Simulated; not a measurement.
**Molecular dynamics, with input and output: TaH4Cl2O3F (part 1 of 4)**

The run: molecular dynamics of TaH4Cl2O3F. Method and program: RKS B3LYP-D4/def2-SVP.

It belongs to a series of runs on one base structure; here: dynamics from the highest image of the converged band.

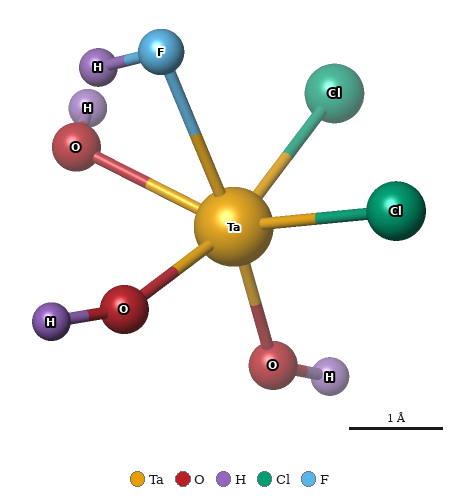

Fig. 1: The input geometry (ball-and-stick view, seen at a tilt). Sticks mark near contacts.

Input:
```yaml
crystal:
  periodic: [false, false, false]
  atoms:
    - { symbol: Ta, position_ang: [-0.186065, 0.062155, 0.161036] }
    - { symbol: O, position_ang: [1.858619, -0.334408, 0.226192] }
    - { symbol: H, position_ang: [2.17927, -0.755481, 1.037748] }
    - { symbol: Cl, position_ang: [0.037433, -0.192321, 2.542334] }
    - { symbol: O, position_ang: [0.055075, 0.271824, -1.683309] }
    - { symbol: H, position_ang: [0.510065, 0.506972, -2.49791] }
    - { symbol: Cl, position_ang: [-1.904762, 1.616706, 0.386801] }
    - { symbol: O, position_ang: [-1.065178, -1.595344, 0.049265] }
    - { symbol: H, position_ang: [-1.458831, -2.16378, 0.723896] }
    - { symbol: F, position_ang: [1.207716, 1.838606, 0.360918] }
    - { symbol: H, position_ang: [1.870859, 1.00387, 0.332427] }
basis:
  gaussian: { orbitals: def2-SVP }
hamiltonian:
  xc: b3lyp
  dispersion: d4
md:
  timestep: 0.5
  n_steps: 200
  ensemble: nve
  temperature: 100.0
  initial_velocities: maxwell_boltzmann
  seed: 4863
```

Machine: 4 threads of Arm Neoverse V2, 24 GiB of memory available, shared host.

Command:
```bash
dft run input.yaml --threads 4 --pin off --max-ram 5120MiB --backend cpu --events-out ev --progress --plain --runs-dir out
```

Output:
```
Engine: dft, aarch64-unknown-linux-gnu
Functional definition: B3LYP
  parameter a0 = 0.2
  parameter ax = 0.72
  parameter ac = 0.81
  exchange = (1 - a0 - ax)*slater_x + ax*b88_x + a0*exact_x
  correlation = (1 - ac)*vwn_rpa_c + ac*lyp_c
1474 factors; integrals over basis functions are off by at most 3.2e-4 eV
mean field evaluation 1: about -35498.9974 eV, gradient 9.4e1 eV
mean field evaluation 2: about -35344.0284 eV, gradient 2.9e2 eV
mean field evaluation 4: about -35513.8237 eV, gradient 2.1e1 eV
mean field evaluation 8: about -35514.6449 eV, gradient 7.4e-1 eV
mean field evaluation 16: about -35514.7038 eV, gradient 6.8e-4 eV
mean field -35514.70383214 eV, -1305.1412931005 hartree, gradient 4.6e-5 eV, S^2 0.000000; 0 other end points of the search recorded, 0 dependent functions left out
the calculation of the forces begins
reference -35514.70416094 eV, -1305.1413051833 hartree; 42, 42 occupied and 102, 102 virtual orbitals, 1474 factors
md step     0: t =     0.00 fs  T =   100.0 K  F+E_penalty+E_count = -35515.18122938 eV  E_kin = 0.116334 eV  conserved = -35515.06489538 eV  (32 SCF iters)
these checks for a lower state are left out or cut short: starts, cluster_reference, orbital_swaps, neighbouring_geometries, increment
1474 factors; integrals over basis functions are off by at most 3.3e-4 eV
mean field -35514.70230280 eV, -1305.1412368980 hartree, gradient 2.1e-5 eV, S^2 0.000000; 0 other end points of the search recorded, 0 dependent functions left out
the calculation of the forces begins
reference -35514.70263155 eV, -1305.1412489796 hartree; 42, 42 occupied and 102, 102 virtual orbitals, 1474 factors
md step     1: t =     0.50 fs  T =    98.7 K  F+E_penalty+E_count = -35515.17962061 eV  E_kin = 0.114779 eV  conserved = -35515.06484116 eV  (36 SCF iters, 3 dispersion substeps)
[... from here on the SCF iterations and repeated set-up lines of each step are left out, up to the last step ...]
md step     2: t =     1.00 fs  T =    95.0 K  F+E_penalty+E_count = -35515.17523235 eV  E_kin = 0.110509 eV  conserved = -35515.06472310 eV  (36 SCF iters, 3 dispersion substeps)
md step     3: t =     1.50 fs  T =    90.5 K  F+E_penalty+E_count = -35515.16987731 eV  E_kin = 0.105279 eV  conserved = -35515.06459796 eV  (35 SCF iters, 3 dispersion substeps)
md step     4: t =     2.00 fs  T =    86.8 K  F+E_penalty+E_count = -35515.16550122 eV  E_kin = 0.100984 eV  conserved = -35515.06451750 eV  (35 SCF iters, 3 dispersion substeps)
md step     5: t =     2.50 fs  T =    85.0 K  F+E_penalty+E_count = -35515.16336409 eV  E_kin = 0.098853 eV  conserved = -35515.06451092 eV  (34 SCF iters, 3 dispersion substeps)
md step     6: t =     3.00 fs  T =    85.1 K  F+E_penalty+E_count = -35515.16357335 eV  E_kin = 0.098996 eV  conserved = -35515.06457720 eV  (36 SCF iters, 3 dispersion substeps)
md step     7: t =     3.50 fs  T =    86.3 K  F+E_penalty+E_count = -35515.16509885 eV  E_kin = 0.100413 eV  conserved = -35515.06468606 eV  (36 SCF iters, 3 dispersion substeps)
md step     8: t =     4.00 fs  T =    87.2 K  F+E_penalty+E_count = -35515.16625631 eV  E_kin = 0.101470 eV  conserved = -35515.06478674 eV  (36 SCF iters, 3 dispersion substeps)
md step     9: t =     4.50 fs  T =    86.5 K  F+E_penalty+E_count = -35515.16550921 eV  E_kin = 0.100683 eV  conserved = -35515.06482603 eV  (36 SCF iters, 3 dispersion substeps)
md step    10: t =     5.00 fs  T =    83.8 K  F+E_penalty+E_count = -35515.16229105 eV  E_kin = 0.097516 eV  conserved = -35515.06477463 eV  (35 SCF iters, 3 dispersion substeps)
md step    11: t =     5.50 fs  T =    79.8 K  F+E_penalty+E_count = -35515.15743578 eV  E_kin = 0.092785 eV  conserved = -35515.06465120 eV  (36 SCF iters, 3 dispersion substeps)
md step    12: t =     6.00 fs  T =    75.9 K  F+E_penalty+E_count = -35515.15286263 eV  E_kin = 0.088339 eV  conserved = -35515.06452366 eV  (36 SCF iters, 3 dispersion substeps)
md step    13: t =     6.50 fs  T =    74.0 K  F+E_penalty+E_count = -35515.15052692 eV  E_kin = 0.086054 eV  conserved = -35515.06447276 eV  (36 SCF iters, 3 dispersion substeps)
md step    14: t =     7.00 fs  T =    74.5 K  F+E_penalty+E_count = -35515.15120052 eV  E_kin = 0.086664 eV  conserved = -35515.06453614 eV  (35 SCF iters, 3 dispersion substeps)
md step    15: t =     7.50 fs  T =    76.7 K  F+E_penalty+E_count = -35515.15391040 eV  E_kin = 0.089232 eV  conserved = -35515.06467887 eV  (36 SCF iters, 3 dispersion substeps)
md step    16: t =     8.00 fs  T =    78.8 K  F+E_penalty+E_count = -35515.15646311 eV  E_kin = 0.091644 eV  conserved = -35515.06481884 eV  (36 SCF iters, 3 dispersion substeps)
md step    17: t =     8.50 fs  T =    78.9 K  F+E_penalty+E_count = -35515.15668562 eV  E_kin = 0.091803 eV  conserved = -35515.06488285 eV  (36 SCF iters, 3 dispersion substeps)
md step    18: t =     9.00 fs  T =    76.3 K  F+E_penalty+E_count = -35515.15355361 eV  E_kin = 0.088707 eV  conserved = -35515.06484647 eV  (33 SCF iters, 3 dispersion substeps)
md step    19: t =     9.50 fs  T =    71.2 K  F+E_penalty+E_count = -35515.14759404 eV  E_kin = 0.082858 eV  conserved = -35515.06473609 eV  (36 SCF iters, 3 dispersion substeps)
md step    20: t =    10.00 fs  T =    65.2 K  F+E_penalty+E_count = -35515.14050079 eV  E_kin = 0.075895 eV  conserved = -35515.06460578 eV  (36 SCF iters, 3 dispersion substeps)
md step    21: t =    10.50 fs  T =    60.0 K  F+E_penalty+E_count = -35515.13430063 eV  E_kin = 0.069791 eV  conserved = -35515.06451002 eV  (36 SCF iters, 3 dispersion substeps)
md step    22: t =    11.00 fs  T =    56.7 K  F+E_penalty+E_count = -35515.13049321 eV  E_kin = 0.066009 eV  conserved = -35515.06448444 eV  (36 SCF iters, 3 dispersion substeps)
md step    23: t =    11.50 fs  T =    55.8 K  F+E_penalty+E_count = -35515.12948248 eV  E_kin = 0.064947 eV  conserved = -35515.06453598 eV  (36 SCF iters, 3 dispersion substeps)
md step    24: t =    12.00 fs  T =    56.6 K  F+E_penalty+E_count = -35515.13046781 eV  E_kin = 0.065827 eV  conserved = -35515.06464080 eV  (36 SCF iters, 3 dispersion substeps)
md step    25: t =    12.50 fs  T =    57.7 K  F+E_penalty+E_count = -35515.13182512 eV  E_kin = 0.067074 eV  conserved = -35515.06475112 eV  (36 SCF iters, 3 dispersion substeps)
md step    26: t =    13.00 fs  T =    57.6 K  F+E_penalty+E_count = -35515.13186543 eV  E_kin = 0.067054 eV  conserved = -35515.06481114 eV  (36 SCF iters, 3 dispersion substeps)
md step    27: t =    13.50 fs  T =    55.8 K  F+E_penalty+E_count = -35515.12970070 eV  E_kin = 0.064917 eV  conserved = -35515.06478333 eV  (36 SCF iters, 3 dispersion substeps)
md step    28: t =    14.00 fs  T =    52.5 K  F+E_penalty+E_count = -35515.12580376 eV  E_kin = 0.061128 eV  conserved = -35515.06467528 eV  (36 SCF iters, 3 dispersion substeps)
md step    29: t =    14.50 fs  T =    49.3 K  F+E_penalty+E_count = -35515.12186222 eV  E_kin = 0.057315 eV  conserved = -35515.06454699 eV  (36 SCF iters, 3 dispersion substeps)
md step    30: t =    15.00 fs  T =    47.6 K  F+E_penalty+E_count = -35515.11984523 eV  E_kin = 0.055365 eV  conserved = -35515.06448046 eV  (36 SCF iters, 3 dispersion substeps)
md step    31: t =    15.50 fs  T =    48.3 K  F+E_penalty+E_count = -35515.12076037 eV  E_kin = 0.056236 eV  conserved = -35515.06452394 eV  (36 SCF iters, 3 dispersion substeps)
md step    32: t =    16.00 fs  T =    51.0 K  F+E_penalty+E_count = -35515.12393354 eV  E_kin = 0.059279 eV  conserved = -35515.06465431 eV  (36 SCF iters, 3 dispersion substeps)
md step    33: t =    16.50 fs  T =    53.8 K  F+E_penalty+E_count = -35515.12735405 eV  E_kin = 0.062560 eV  conserved = -35515.06479438 eV  (36 SCF iters, 3 dispersion substeps)
md step    34: t =    17.00 fs  T =    55.0 K  F+E_penalty+E_count = -35515.12883854 eV  E_kin = 0.063971 eV  conserved = -35515.06486749 eV  (36 SCF iters, 3 dispersion substeps)
md step    35: t =    17.50 fs  T =    53.6 K  F+E_penalty+E_count = -35515.12721115 eV  E_kin = 0.062370 eV  conserved = -35515.06484164 eV  (36 SCF iters, 3 dispersion substeps)
md step    36: t =    18.00 fs  T =    49.9 K  F+E_penalty+E_count = -35515.12282084 eV  E_kin = 0.058084 eV  conserved = -35515.06473728 eV  (36 SCF iters, 3 dispersion substeps)
md step    37: t =    18.50 fs  T =    45.3 K  F+E_penalty+E_count = -35515.11725287 eV  E_kin = 0.052647 eV  conserved = -35515.06460626 eV  (32 SCF iters, 3 dispersion substeps)
md step    38: t =    19.00 fs  T =    41.3 K  F+E_penalty+E_count = -35515.11253317 eV  E_kin = 0.048029 eV  conserved = -35515.06450436 eV  (35 SCF iters, 3 dispersion substeps)
md step    39: t =    19.50 fs  T =    39.4 K  F+E_penalty+E_count = -35515.11024965 eV  E_kin = 0.045779 eV  conserved = -35515.06447086 eV  (36 SCF iters, 3 dispersion substeps)
md step    40: t =    20.00 fs  T =    39.9 K  F+E_penalty+E_count = -35515.11092645 eV  E_kin = 0.046409 eV  conserved = -35515.06451710 eV  (36 SCF iters, 3 dispersion substeps)
md step    41: t =    20.50 fs  T =    42.3 K  F+E_penalty+E_count = -35515.11384355 eV  E_kin = 0.049220 eV  conserved = -35515.06462316 eV  (36 SCF iters, 3 dispersion substeps)
md step    42: t =    21.00 fs  T =    45.2 K  F+E_penalty+E_count = -35515.11735788 eV  E_kin = 0.052615 eV  conserved = -35515.06474256 eV  (35 SCF iters, 3 dispersion substeps)
md step    43: t =    21.50 fs  T =    47.1 K  F+E_penalty+E_count = -35515.11964115 eV  E_kin = 0.054824 eV  conserved = -35515.06481737 eV  (35 SCF iters, 3 dispersion substeps)
md step    44: t =    22.00 fs  T =    47.1 K  F+E_penalty+E_count = -35515.11958136 eV  E_kin = 0.054777 eV  conserved = -35515.06480422 eV  (36 SCF iters, 3 dispersion substeps)
md step    45: t =    22.50 fs  T =    45.3 K  F+E_penalty+E_count = -35515.11743466 eV  E_kin = 0.052731 eV  conserved = -35515.06470322 eV  (36 SCF iters, 3 dispersion substeps)
md step    46: t =    23.00 fs  T =    43.2 K  F+E_penalty+E_count = -35515.11479313 eV  E_kin = 0.050223 eV  conserved = -35515.06456971 eV  (35 SCF iters, 3 dispersion substeps)
md step    47: t =    23.50 fs  T =    42.3 K  F+E_penalty+E_count = -35515.11371910 eV  E_kin = 0.049231 eV  conserved = -35515.06448829 eV  (36 SCF iters, 3 dispersion substeps)
md step    48: t =    24.00 fs  T =    43.8 K  F+E_penalty+E_count = -35515.11545962 eV  E_kin = 0.050943 eV  conserved = -35515.06451627 eV  (36 SCF iters, 3 dispersion substeps)
md step    49: t =    24.50 fs  T =    47.2 K  F+E_penalty+E_count = -35515.11958388 eV  E_kin = 0.054943 eV  conserved = -35515.06464126 eV  (36 SCF iters, 3 dispersion substeps)
md step    50: t =    25.00 fs  T =    51.0 K  F+E_penalty+E_count = -35515.12417439 eV  E_kin = 0.059385 eV  conserved = -35515.06478932 eV  (36 SCF iters, 3 dispersion substeps)
md step    51: t =    25.50 fs  T =    53.3 K  F+E_penalty+E_count = -35515.12693808 eV  E_kin = 0.062059 eV  conserved = -35515.06487877 eV  (36 SCF iters, 3 dispersion substeps)
md step    52: t =    26.00 fs  T =    52.9 K  F+E_penalty+E_count = -35515.12645664 eV  E_kin = 0.061588 eV  conserved = -35515.06486893 eV  (36 SCF iters, 3 dispersion substeps)
md step    53: t =    26.50 fs  T =    49.9 K  F+E_penalty+E_count = -35515.12283727 eV  E_kin = 0.058065 eV  conserved = -35515.06477267 eV  (36 SCF iters, 3 dispersion substeps)
md step    54: t =    27.00 fs  T =    45.5 K  F+E_penalty+E_count = -35515.11754262 eV  E_kin = 0.052904 eV  conserved = -35515.06463829 eV  (36 SCF iters, 3 dispersion substeps)
md step    55: t =    27.50 fs  T =    41.4 K  F+E_penalty+E_count = -35515.11265170 eV  E_kin = 0.048129 eV  conserved = -35515.06452288 eV  (33 SCF iters, 3 dispersion substeps)
md step    56: t =    28.00 fs  T =    39.1 K  F+E_penalty+E_count = -35515.10996360 eV  E_kin = 0.045493 eV  conserved = -35515.06447082 eV  (36 SCF iters, 3 dispersion substeps)
md step    57: t =    28.50 fs  T =    39.4 K  F+E_penalty+E_count = -35515.11029204 eV  E_kin = 0.045791 eV  conserved = -35515.06450076 eV  (36 SCF iters, 3 dispersion substeps)
md step    58: t =    29.00 fs  T =    41.8 K  F+E_penalty+E_count = -35515.11317017 eV  E_kin = 0.048570 eV  conserved = -35515.06459984 eV  (36 SCF iters, 3 dispersion substeps)
md step    59: t =    29.50 fs  T =    45.0 K  F+E_penalty+E_count = -35515.11706222 eV  E_kin = 0.052337 eV  conserved = -35515.06472545 eV  (35 SCF iters, 3 dispersion substeps)
md step    60: t =    30.00 fs  T =    47.5 K  F+E_penalty+E_count = -35515.12004208 eV  E_kin = 0.055224 eV  conserved = -35515.06481830 eV  (36 SCF iters, 3 dispersion substeps)
md step    61: t =    30.50 fs  T =    48.0 K  F+E_penalty+E_count = -35515.12071699 eV  E_kin = 0.055889 eV  conserved = -35515.06482825 eV  (36 SCF iters, 3 dispersion substeps)
md step    62: t =    31.00 fs  T =    46.6 K  F+E_penalty+E_count = -35515.11898490 eV  E_kin = 0.054239 eV  conserved = -35515.06474551 eV  (35 SCF iters, 3 dispersion substeps)
md step    63: t =    31.50 fs  T =    44.3 K  F+E_penalty+E_count = -35515.11615393 eV  E_kin = 0.051537 eV  conserved = -35515.06461707 eV  (35 SCF iters, 3 dispersion substeps)
md step    64: t =    32.00 fs  T =    42.7 K  F+E_penalty+E_count = -35515.11420372 eV  E_kin = 0.049678 eV  conserved = -35515.06452537 eV  (36 SCF iters, 3 dispersion substeps)
md step    65: t =    32.50 fs  T =    43.0 K  F+E_penalty+E_count = -35515.11453239 eV  E_kin = 0.049999 eV  conserved = -35515.06453337 eV  (34 SCF iters, 3 dispersion substeps)
md step    66: t =    33.00 fs  T =    45.0 K  F+E_penalty+E_count = -35515.11701229 eV  E_kin = 0.052375 eV  conserved = -35515.06463720 eV  (34 SCF iters, 3 dispersion substeps)
md step    67: t =    33.50 fs  T =    47.5 K  F+E_penalty+E_count = -35515.12004713 eV  E_kin = 0.055277 eV  conserved = -35515.06476995 eV  (35 SCF iters, 3 dispersion substeps)
md step    68: t =    34.00 fs  T =    48.8 K  F+E_penalty+E_count = -35515.12157664 eV  E_kin = 0.056725 eV  conserved = -35515.06485208 eV  (35 SCF iters, 3 dispersion substeps)
md step    69: t =    34.50 fs  T =    47.7 K  F+E_penalty+E_count = -35515.12029309 eV  E_kin = 0.055452 eV  conserved = -35515.06484129 eV  (36 SCF iters, 3 dispersion substeps)
md step    70: t =    35.00 fs  T =    44.3 K  F+E_penalty+E_count = -35515.11631375 eV  E_kin = 0.051566 eV  conserved = -35515.06474797 eV  (36 SCF iters, 3 dispersion substeps)
md step    71: t =    35.50 fs  T =    39.9 K  F+E_penalty+E_count = -35515.11105040 eV  E_kin = 0.046432 eV  conserved = -35515.06461829 eV  (36 SCF iters, 3 dispersion substeps)
md step    72: t =    36.00 fs  T =    36.1 K  F+E_penalty+E_count = -35515.10650598 eV  E_kin = 0.041998 eV  conserved = -35515.06450757 eV  (36 SCF iters, 3 dispersion substeps)
md step    73: t =    36.50 fs  T =    34.3 K  F+E_penalty+E_count = -35515.10440504 eV  E_kin = 0.039946 eV  conserved = -35515.06445921 eV  (36 SCF iters, 3 dispersion substeps)
md step    74: t =    37.00 fs  T =    35.3 K  F+E_penalty+E_count = -35515.10550175 eV  E_kin = 0.041010 eV  conserved = -35515.06449202 eV  (33 SCF iters, 3 dispersion substeps)
md step    75: t =    37.50 fs  T =    38.4 K  F+E_penalty+E_count = -35515.10928017 eV  E_kin = 0.044686 eV  conserved = -35515.06459439 eV  (36 SCF iters, 3 dispersion substeps)
md step    76: t =    38.00 fs  T =    42.5 K  F+E_penalty+E_count = -35515.11414402 eV  E_kin = 0.049418 eV  conserved = -35515.06472554 eV  (36 SCF iters, 3 dispersion substeps)
md step    77: t =    38.50 fs  T =    45.8 K  F+E_penalty+E_count = -35515.11806738 eV  E_kin = 0.053240 eV  conserved = -35515.06482712 eV  (36 SCF iters, 3 dispersion substeps)
md step    78: t =    39.00 fs  T =    47.0 K  F+E_penalty+E_count = -35515.11950702 eV  E_kin = 0.054660 eV  conserved = -35515.06484751 eV  (36 SCF iters, 3 dispersion substeps)
md step    79: t =    39.50 fs  T =    45.9 K  F+E_penalty+E_count = -35515.11818723 eV  E_kin = 0.053415 eV  conserved = -35515.06477267 eV  (36 SCF iters, 3 dispersion substeps)
md step    80: t =    40.00 fs  T =    43.5 K  F+E_penalty+E_count = -35515.11528870 eV  E_kin = 0.050644 eV  conserved = -35515.06464455 eV  (36 SCF iters, 3 dispersion substeps)
md step    81: t =    40.50 fs  T =    41.5 K  F+E_penalty+E_count = -35515.11278932 eV  E_kin = 0.048246 eV  conserved = -35515.06454328 eV  (36 SCF iters, 3 dispersion substeps)
md step    82: t =    41.00 fs  T =    41.0 K  F+E_penalty+E_count = -35515.11224334 eV  E_kin = 0.047708 eV  conserved = -35515.06453540 eV  (34 SCF iters, 3 dispersion substeps)
md step    83: t =    41.50 fs  T =    42.3 K  F+E_penalty+E_count = -35515.11378333 eV  E_kin = 0.049159 eV  conserved = -35515.06462421 eV  (34 SCF iters, 3 dispersion substeps)
md step    84: t =    42.00 fs  T =    44.1 K  F+E_penalty+E_count = -35515.11606663 eV  E_kin = 0.051318 eV  conserved = -35515.06474877 eV  (36 SCF iters, 3 dispersion substeps)
md step    85: t =    42.50 fs  T =    45.0 K  F+E_penalty+E_count = -35515.11718608 eV  E_kin = 0.052355 eV  conserved = -35515.06483065 eV  (35 SCF iters, 3 dispersion substeps)
md step    86: t =    43.00 fs  T =    43.9 K  F+E_penalty+E_count = -35515.11586172 eV  E_kin = 0.051037 eV  conserved = -35515.06482517 eV  (36 SCF iters, 3 dispersion substeps)
md step    87: t =    43.50 fs  T =    40.8 K  F+E_penalty+E_count = -35515.11214607 eV  E_kin = 0.047407 eV  conserved = -35515.06473942 eV  (36 SCF iters, 3 dispersion substeps)
md step    88: t =    44.00 fs  T =    36.7 K  F+E_penalty+E_count = -35515.10734371 eV  E_kin = 0.042726 eV  conserved = -35515.06461731 eV  (36 SCF iters, 3 dispersion substeps)
md step    89: t =    44.50 fs  T =    33.4 K  F+E_penalty+E_count = -35515.10334552 eV  E_kin = 0.038832 eV  conserved = -35515.06451305 eV  (36 SCF iters, 3 dispersion substeps)
md step    90: t =    45.00 fs  T =    32.1 K  F+E_penalty+E_count = -35515.10177894 eV  E_kin = 0.037309 eV  conserved = -35515.06446962 eV  (35 SCF iters, 3 dispersion substeps)
md step    91: t =    45.50 fs  T =    33.4 K  F+E_penalty+E_count = -35515.10332227 eV  E_kin = 0.038816 eV  conserved = -35515.06450612 eV  (36 SCF iters, 3 dispersion substeps)
md step    92: t =    46.00 fs  T =    36.8 K  F+E_penalty+E_count = -35515.10739842 eV  E_kin = 0.042786 eV  conserved = -35515.06461200 eV  (36 SCF iters, 3 dispersion substeps)
md step    93: t =    46.50 fs  T =    40.9 K  F+E_penalty+E_count = -35515.11234553 eV  E_kin = 0.047598 eV  conserved = -35515.06474801 eV  (33 SCF iters, 3 dispersion substeps)
md step    94: t =    47.00 fs  T =    44.0 K  F+E_penalty+E_count = -35515.11604427 eV  E_kin = 0.051188 eV  conserved = -35515.06485631 eV  (36 SCF iters, 3 dispersion substeps)
md step    95: t =    47.50 fs  T =    44.6 K  F+E_penalty+E_count = -35515.11682519 eV  E_kin = 0.051942 eV  conserved = -35515.06488305 eV  (36 SCF iters, 3 dispersion substeps)
md step    96: t =    48.00 fs  T =    42.5 K  F+E_penalty+E_count = -35515.11429412 eV  E_kin = 0.049486 eV  conserved = -35515.06480835 eV  (36 SCF iters, 3 dispersion substeps)
md step    97: t =    48.50 fs  T =    38.6 K  F+E_penalty+E_count = -35515.10961485 eV  E_kin = 0.044948 eV  conserved = -35515.06466721 eV  (35 SCF iters, 3 dispersion substeps)
md step    98: t =    49.00 fs  T =    34.7 K  F+E_penalty+E_count = -35515.10495327 eV  E_kin = 0.040415 eV  conserved = -35515.06453839 eV  (36 SCF iters, 3 dispersion substeps)
md step    99: t =    49.50 fs  T =    32.5 K  F+E_penalty+E_count = -35515.10227665 eV  E_kin = 0.037780 eV  conserved = -35515.06449632 eV  (36 SCF iters, 3 dispersion substeps)
```

The B3LYP-D4/def2-SVP dynamics run behind this (11 atoms in its input) needed 10 min of wall time on 4 threads of Arm Neoverse V2. The machine was shared, and the program was a development build.
